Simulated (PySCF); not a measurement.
## Geometry relaxation, with input and output: C₄H₆F₂O

C₄H₆F₂O, SMILES C=C(CF)OCF, computed with PBE0-D3(BJ)/def2-SVP geometry optimisation, gas phase (PySCF 2.14.0).

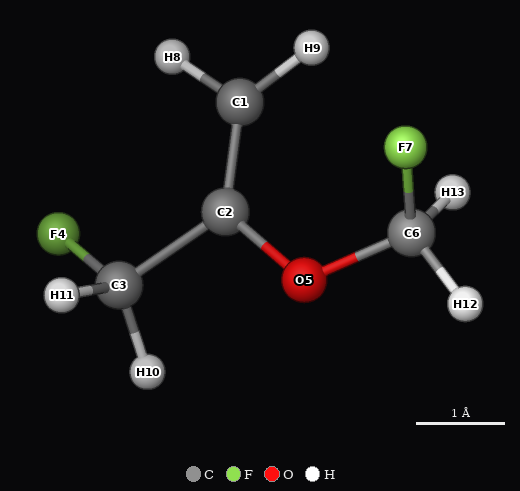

**Figure 1.** The structure as given in the input (ball-and-stick view, seen at a tilt; atoms are numbered from 1 in the order of the input).

**The input**
```
{"job": {"xc": "PBE0", "basis": "def2-SVP", "d3": "d3bj", "grid": 1, "shake": 0.01, "kind": "geom"}, "charge": 0, "multiplicity": 1}
C     -0.310510     1.219890    -0.525730
C     -0.421920     0.039960     0.012900
C     -1.734090    -0.656110     0.321060
F     -2.728160    -0.081460    -0.341370
O      0.632710    -0.776030     0.387400
C      1.903920    -0.381040     0.062130
F      2.337080     0.686550     0.806990
H     -1.213390     1.778340    -0.795820
H      0.597480     1.751720    -0.701910
H     -1.663150    -1.707950     0.039230
H     -1.946800    -0.591440     1.409800
H      2.578490    -1.220610     0.316580
H      1.974160    -0.078690    -1.001590
```

The first line tells a small driver script what to run in PySCF; the rest is the geometry in Å.

Launch command:
```bash
OMP_NUM_THREADS=1 python <driver script> task.json out
```

**The program's output**
```
step   0  E = -430.12715477  max force = 0.045513
step   1  E = -430.13201088  max force = 0.006467
step   2  E = -430.13233059  max force = 0.003317
step   3  E = -430.13246649  max force = 0.001855
step   4  E = -430.13254296  max force = 0.003133
step   5  E = -430.13262217  max force = 0.003557
step   6  E = -430.13265522  max force = 0.001559
step   7  E = -430.13266029  max force = 0.000293
optimisation converged
```

**Trajectory as extended XYZ (Å, eV, eV/Å), 8 frames, from step=0 to step=7**
```
13
Properties=species:S:1:pos:R:3:forces:R:3 step=0 energy=-11704.35605
C    -0.3105    1.2199   -0.5257   -0.9948   1.8659  -0.8286
C    -0.4219    0.0400    0.0129    0.3405  -2.3404   0.9646
C    -1.7341   -0.6561    0.3211    1.2866   0.1119   0.7982
F    -2.7282   -0.0815   -0.3414   -1.3315   0.7523  -0.7904
O     0.6327   -0.7760    0.3874   -0.5415   0.3739   0.0622
C     1.9039   -0.3810    0.0621    0.5424   0.0767   0.2013
F     2.3371    0.6865    0.8070   -0.2983  -0.0367  -0.0722
H    -1.2134    1.7783   -0.7958   -0.0127  -0.2795   0.0560
H     0.5975    1.7517   -0.7019    0.9338   0.1881  -0.0242
H    -1.6631   -1.7080    0.0392    0.1609  -0.4472  -0.0351
H    -1.9468   -0.5914    1.4098    0.1870  -0.1348  -0.1206
H     2.5785   -1.2206    0.3166   -0.2459   0.0156  -0.2617
H     1.9742   -0.0787   -1.0016   -0.0266  -0.1459   0.0504
13
Properties=species:S:1:pos:R:3:forces:R:3 step=1 energy=-11704.48819
C    -0.3354    1.2322   -0.5735    0.1410  -0.1461  -0.1072
C    -0.4127    0.0385    0.0198   -0.0461   0.2124   0.0762
C    -1.6949   -0.7063    0.2427   -0.2588   0.0650  -0.2270
F    -2.7389   -0.1177   -0.4290    0.3325  -0.1706   0.2400
O     0.6205   -0.6699    0.5569    0.0556  -0.0052   0.0069
C     1.9024   -0.3122    0.1968   -0.1354  -0.0416  -0.1731
F     2.2777    0.8612    0.7688    0.0558   0.0457   0.0932
H    -1.2480    1.6641   -0.9735   -0.1115   0.0468  -0.0469
H     0.6020    1.7818   -0.6810   -0.0803  -0.0417   0.0645
H    -1.5754   -1.7513   -0.0959   -0.0209   0.0451  -0.0412
H    -1.9302   -0.7324    1.3208    0.0171   0.0103   0.0297
H     2.5650   -1.1124    0.5549    0.0178  -0.0170   0.0367
H     1.9665   -0.1914   -0.9022    0.0331  -0.0032   0.0481
13
Properties=species:S:1:pos:R:3:forces:R:3 step=2 energy=-11704.49689
C    -0.3528    1.2260   -0.6084    0.0130  -0.0627  -0.0601
C    -0.4179    0.0449    0.0081    0.0175   0.0289   0.0444
C    -1.6888   -0.7103    0.2515   -0.1706   0.0636  -0.1022
F    -2.7446   -0.1217   -0.3856    0.1008  -0.0565   0.0743
O     0.6200   -0.6618    0.5403    0.0291   0.0723  -0.0036
C     1.9067   -0.3028    0.2018   -0.0154  -0.0904   0.0559
F     2.2974    0.8345    0.8373   -0.0461   0.0571  -0.0258
H    -1.2714    1.6491   -1.0144    0.0061  -0.0082   0.0299
H     0.5767    1.7850   -0.7095    0.0234   0.0038   0.0050
H    -1.5741   -1.7500   -0.1017    0.0021   0.0027  -0.0215
H    -1.8982   -0.7429    1.3355    0.0482  -0.0274   0.0147
H     2.5529   -1.1268    0.5392    0.0088  -0.0101  -0.0278
H     1.9925   -0.1391   -0.8885   -0.0171   0.0269   0.0169
13
Properties=species:S:1:pos:R:3:forces:R:3 step=3 energy=-11704.50058
C    -0.3472    1.2137   -0.6251   -0.0954   0.0197  -0.0513
C    -0.4201    0.0408    0.0035    0.0412  -0.0536   0.0450
C    -1.6872   -0.7189    0.2537   -0.0394   0.0640  -0.0104
F    -2.7507   -0.1210   -0.3500   -0.0358   0.0231  -0.0188
O     0.6184   -0.6613    0.5391    0.0323  -0.0101   0.0311
C     1.9012   -0.2897    0.2071   -0.0103  -0.0105   0.0457
F     2.2702    0.8532    0.8478    0.0077   0.0061  -0.0088
H    -1.2657    1.6421   -1.0281    0.0373  -0.0178   0.0176
H     0.5848    1.7688   -0.7208    0.0155   0.0167  -0.0114
H    -1.5782   -1.7514   -0.1210    0.0089  -0.0159  -0.0135
H    -1.8708   -0.7700    1.3421    0.0377  -0.0418   0.0001
H     2.5585   -1.1083    0.5379   -0.0045   0.0240  -0.0038
H     1.9854   -0.1139   -0.8806    0.0048  -0.0039  -0.0214
13
Properties=species:S:1:pos:R:3:forces:R:3 step=4 energy=-11704.50267
C    -0.3592    1.1984   -0.6382    0.0295   0.0669   0.0041
C    -0.4150    0.0334    0.0057   -0.0345  -0.0315  -0.0092
C    -1.6840   -0.7255    0.2489    0.1611  -0.0803   0.1107
F    -2.7511   -0.1033   -0.3138   -0.1201   0.0617  -0.0567
O     0.6278   -0.6560    0.5509   -0.0860  -0.0137   0.0274
C     1.9060   -0.2755    0.2182    0.0109   0.0880  -0.0152
F     2.2551    0.8860    0.8387    0.0277  -0.0401   0.0059
H    -1.2863    1.6110   -1.0360    0.0310  -0.0102  -0.0079
H     0.5636    1.7692   -0.7352    0.0078   0.0135  -0.0268
H    -1.5846   -1.7449   -0.1633   -0.0181  -0.0250  -0.0087
H    -1.8396   -0.8157    1.3395   -0.0122  -0.0370  -0.0142
H     2.5751   -1.0791    0.5615   -0.0109   0.0253   0.0213
H     1.9906   -0.1139   -0.8715    0.0138  -0.0177  -0.0308
13
Properties=species:S:1:pos:R:3:forces:R:3 step=5 energy=-11704.50482
C    -0.3618    1.1979   -0.6446    0.0133   0.0057   0.0292
C    -0.4195    0.0363    0.0071   -0.0306  -0.0122  -0.0186
C    -1.6795   -0.7411    0.2457    0.1829  -0.0680   0.0700
F    -2.7612   -0.1137   -0.2821   -0.1120   0.0693  -0.0521
O     0.6249   -0.6399    0.5643   -0.0342   0.0025   0.0280
C     1.9014   -0.2582    0.2262    0.0555   0.0470  -0.0132
F     2.2461    0.9181    0.8210    0.0008  -0.0323  -0.0024
H    -1.2853    1.6035   -1.0542   -0.0200   0.0075  -0.0236
H     0.5598    1.7723   -0.7388   -0.0139  -0.0088  -0.0100
H    -1.5771   -1.7474   -0.1990   -0.0142  -0.0006  -0.0100
H    -1.8141   -0.8710    1.3351   -0.0237  -0.0051  -0.0143
H     2.5732   -1.0483    0.5925    0.0033  -0.0021   0.0162
H     1.9917   -0.1246   -0.8677   -0.0071  -0.0030   0.0008
13
Properties=species:S:1:pos:R:3:forces:R:3 step=6 energy=-11704.50572
C    -0.3696    1.1982   -0.6467    0.0029  -0.0134   0.0066
C    -0.4210    0.0391    0.0107   -0.0092  -0.0019  -0.0162
C    -1.6731   -0.7528    0.2392    0.0802  -0.0418   0.0243
F    -2.7632   -0.1207   -0.2719   -0.0502   0.0276  -0.0247
O     0.6254   -0.6238    0.5802   -0.0040   0.0105   0.0261
C     1.9028   -0.2460    0.2371    0.0282   0.0152  -0.0169
F     2.2470    0.9403    0.8104   -0.0077  -0.0110  -0.0018
H    -1.2925    1.5913   -1.0707   -0.0126  -0.0005  -0.0047
H     0.5476    1.7792   -0.7409   -0.0058  -0.0081   0.0045
H    -1.5682   -1.7490   -0.2281   -0.0058   0.0130  -0.0081
H    -1.8047   -0.9091    1.3251   -0.0111   0.0102  -0.0053
H     2.5745   -1.0284    0.6204   -0.0018  -0.0049   0.0058
H     1.9937   -0.1342   -0.8594   -0.0031   0.0049   0.0106
13
Properties=species:S:1:pos:R:3:forces:R:3 step=7 energy=-11704.50586
C    -0.3758    1.1947   -0.6502   -0.0094  -0.0028  -0.0065
C    -0.4212    0.0392    0.0134    0.0044   0.0002  -0.0051
C    -1.6670   -0.7642    0.2310   -0.0091  -0.0128  -0.0055
F    -2.7626   -0.1308   -0.2730    0.0067  -0.0057  -0.0010
O     0.6267   -0.6089    0.5970    0.0070   0.0086   0.0057
C     1.9040   -0.2326    0.2489    0.0042  -0.0151   0.0010
F     2.2456    0.9615    0.8060   -0.0055   0.0079  -0.0001
H    -1.2995    1.5746   -1.0850    0.0000   0.0006  -0.0010
H     0.5362    1.7843   -0.7400    0.0007  -0.0030   0.0062
H    -1.5582   -1.7522   -0.2522    0.0021   0.0066  -0.0005
H    -1.8006   -0.9368    1.3139   -0.0011   0.0102  -0.0002
H     2.5761   -1.0085    0.6446    0.0025  -0.0010  -0.0016
H     1.9950   -0.1363   -0.8490   -0.0024   0.0061   0.0086
```

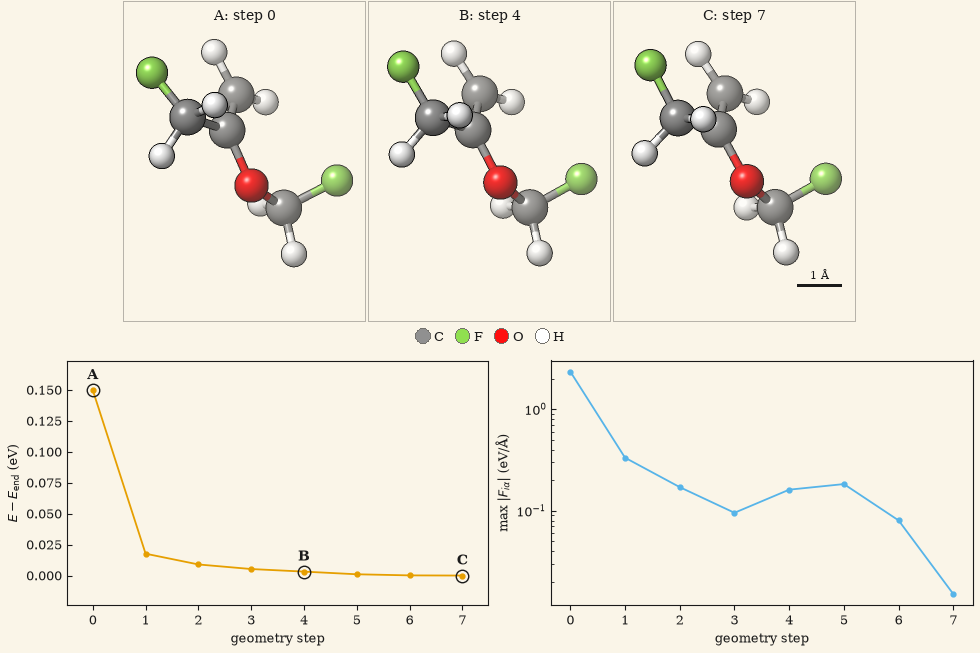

**Figure 2.** Frames of the relaxation (ball-and-stick view, seen at a tilt) above the curves, on which the letters mark them (steps are counted from 0).

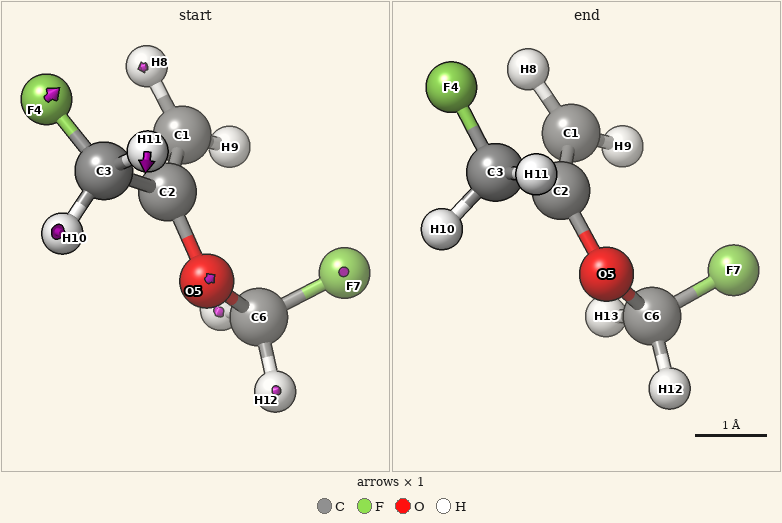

**Figure 3.** Before (left) and after (right) the relaxation, at one scale (ball-and-stick view, seen at a tilt). The pink arrows give the displacements, at true length. After 7 geometry steps the energy has fallen by 0.150 eV. The largest force component goes from 2.3 to 0.015 eV/Å. The atom that moves furthest after the best rigid fit is H11 (0.33 Å). By element the largest moves are H 0.33 Å, F 0.29 Å, O 0.17 Å, C 0.06 Å. Distances before and after: C3–F4 1.326 → 1.362 Å, C1–C2 1.302 → 1.333 Å, C1–H9 1.067 → 1.090 Å, C2–O5 1.385 → 1.363 Å. Among the angles that change: H8–C1–H9 114.0° → 119.2°, C2–C1–H9 126.4° → 122.6°, F7–C6–H12 105.8° → 108.6°. (Atoms are counted from 1 in the order of the input.)

**Key numbers**

| quantity | value |
| --- | --- |
| outcome | converged |
| total energy | −430.132660 hartree |
| dipole moment | 2.09 D |
| point group | C1 |
| hardware | 1 CPU thread, shared host |
| wall time | 45 s |
| peak memory | 0.54 GiB |

Hardware: one thread of Arm Neoverse V2. The machine was shared with other jobs.
